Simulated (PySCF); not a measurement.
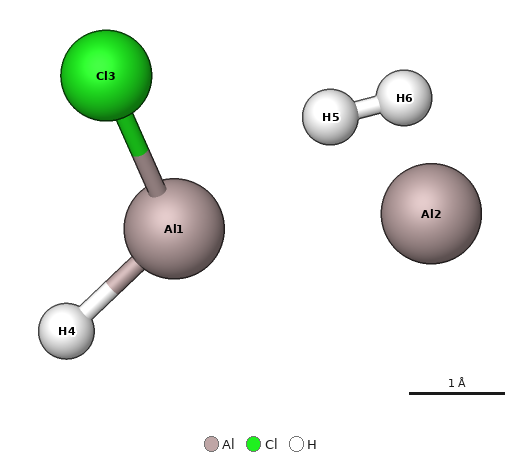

*The structure as given in the input (ball-and-stick view, seen at an oblique angle; atoms are numbered from 1 in the order of the input). Sticks mark near contacts.*

Bond lengths as drawn: Al–Cl 2.14 Å, Al–H 1.60 Å and H–H 0.81 Å.

# Single-point calculation of Al2H3Cl

- system: Al2H3Cl
- method: RKS wB97M-V/def2-TZVPP, density fitting (PySCF 2.14.0)

The geometry comes from this level: PBE0-D4/def2-TZVP.

## The input
```python
import json, numpy as np
from pyscf import gto, scf, dft, mp, cc
EV, BOHR = 27.211386245988, 0.529177210903
mol = gto.M(atom="""
Al -0.018373 0.337260 -0.062567
Al 0.145746 -1.542185 1.886931
Cl -0.301769 2.235437 0.880253
H -0.265786 0.391369 -1.639981
H 1.962299 -0.660772 1.253327
H 2.164141 -1.133328 1.877756
""", basis="def2-tzvpp", charge=0, spin=0, max_memory=4335, verbose=0)
def mean_field(mol, dm=None):
    mf = dft.RKS(mol, xc="wb97m-v").density_fit()
    mf.conv_tol = 1e-9; mf.grids.level = 4
    mf.kernel(dm0=dm)
    if not mf.converged: mf = mf.newton().run(mf.mo_coeff, mf.mo_occ)
    assert mf.converged
    return mf
def d4(mol):
    return 0.0, np.zeros((6, 3))
def energy_and_gradient(mol, dm=None):
    mf = mean_field(mol, dm); e, g = d4(mol)
    return mf, (mf.e_tot + e) * EV, (mf.nuc_grad_method().kernel()[:6] + g) * EV / BOHR
out = {}
mf = mean_field(mol); e = d4(mol)[0]
out.update(energy=(mf.e_tot + e) * EV, converged=True, dispersion=e * EV)
out['s2'] = mf.spin_square()[0]; out['nelec'] = mol.nelec
print(f"Total energy {out['energy']:.6f} eV, <S^2> {out['s2']:.4f}")
json.dump(out, open("out.json", "w"), default=float)
```

Hardware: 2 threads of AMD EPYC, 31 GiB of memory available, shared host.

Run as:
```bash
OMP_NUM_THREADS=2 python run.py
```

## The program's output
```
Total energy -25764.053715 eV, <S^2> 0.0000
```

## Key numbers

| quantity | value |
| --- | --- |
| outcome | converged |
| total energy | −25764.0537 eV |
| wall time | 2.3 min (CPU time 4.5 min) |
| peak memory | 0.9 GiB |
